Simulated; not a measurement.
# States layer by layer in two layers of CdO(111)

The density of states of two layers of CdO(111), projected onto the atoms of each layer (PBE, 12 × 12 k-points in the plane). Symbols along the top name the layers, the dashed line is the Fermi level. The brightest or darkest 1 % of values share one colour.

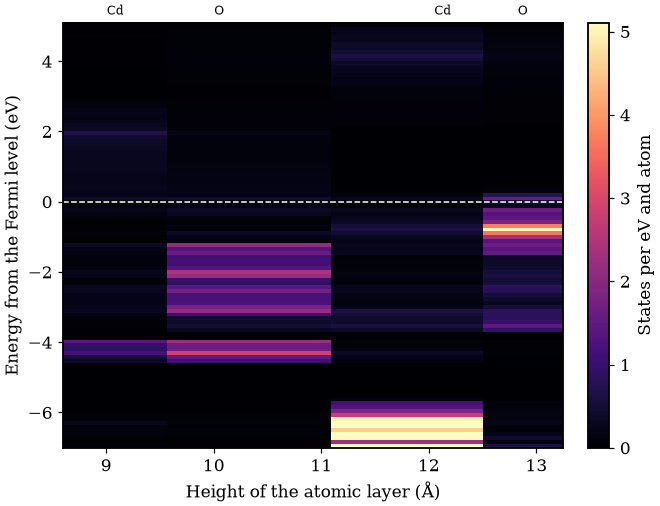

Within 1 eV of the Fermi level the O layer at 12.9 Å has the most states, 1.25 per eV and atom, and the Cd layers at 9.1 and 12.1 Å the fewest, 0.18. Only some of the empty bands were computed, so the map stops below the last of them and may lack states near its top.

Cost of the run (SCF and DOS, PBE, CdO, 4 atoms, k-mesh 12×12×1, cutoff 420 eV): 3.7 s of wall time on 8 threads of Arm Neoverse N1, shared host.
